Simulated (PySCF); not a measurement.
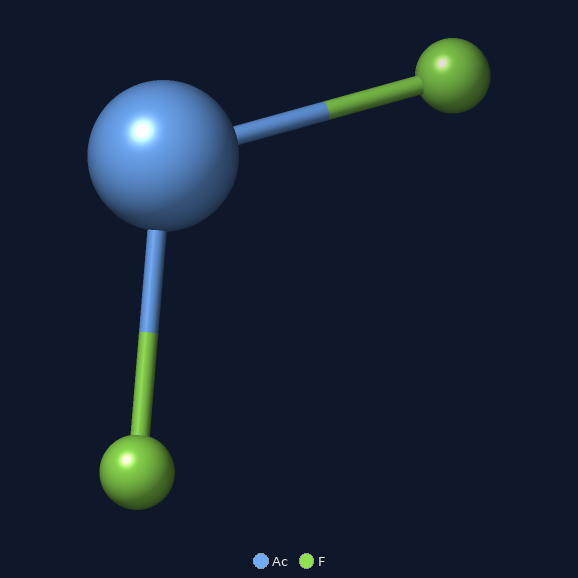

Every bond is drawn as one stick, whatever its order.

State: charge +1, singlet. The geometry was computed by an optimisation with PBE/RSC97/def2-SVP with core potentials.

What is the molecular formula?

AcF2(+), 3 atoms: 1 actinium and 2 fluorine.

How many bonds of each kind are drawn?

2 Ac–F. Sticks follow a distance rule.

Give the symmetry (Schoenflies symbol).

C2v.

More results for the same structure follow; atom numbers are the same in all pictures, views and colours differ.

## Charges

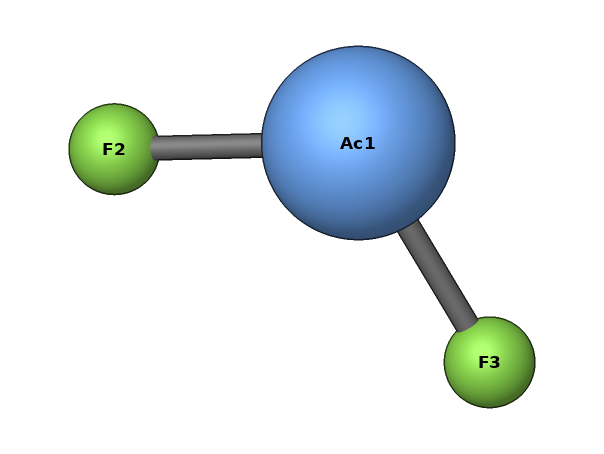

The questions are on atomic polar tensor charges. Method: RKS-based PBE, Ac Stuttgart RSC 1997 with ECP60, F def2-SVP; scalar-relativistic core potentials; density fitting (PySCF 2.14.0).

List the atomic polar tensor charges.

| atom | value (e) |
| --- | --- |
| Ac1 | 2.36 |
| F2 | −0.68 |
| F3 | −0.68 |

## Electronic properties

Method: RKS-based PBE, Ac Stuttgart RSC 1997 with ECP60, F def2-SVP; scalar-relativistic core potentials; density fitting (PySCF 2.14.0).

Predict the main results.

- HOMO energy (Kohn–Sham orbital): −13.56 eV
- LUMO energy (Kohn–Sham orbital): −8.04 eV
- HOMO–LUMO gap: 5.52 eV
- mean static polarisability: 27.3 bohr³
- ideal-gas entropy at 298 K (rigid rotor, harmonic): 296.6 J/(mol K)
- harmonic zero-point energy: 7.7 kJ/mol

## Vibrations

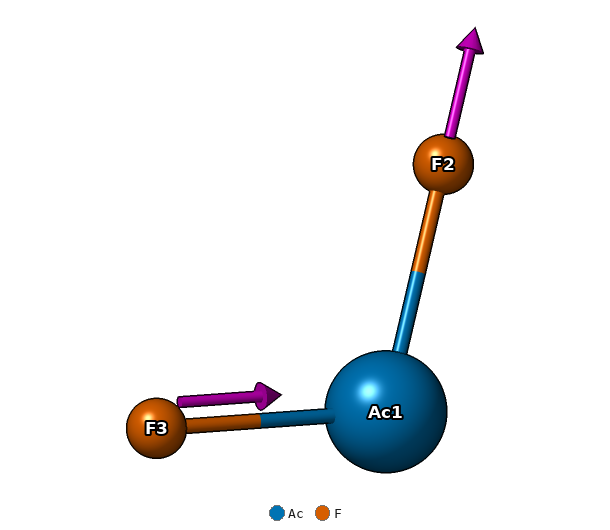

The arrows show one normal mode. Harmonic vibrations computed with RKS-based PBE, Ac Stuttgart RSC 1997 with ECP60, F def2-SVP; scalar-relativistic core potentials; density fitting (PySCF 2.14.0) at a stationary point of the same level.

Describe the motion.

Mostly out-of-phase stretching of 2 Ac–F bonds.

At what wavenumber does it lie?

585 cm⁻¹, infrared intensity 131 km/mol; it is mode 2 of 3 counted from the lowest.

The search tried a few shapes and spins; others may lie lower.

Run time: the PySCF run behind this (3 atoms in its input) took 38 s of wall time on 4 threads (processor not recorded).
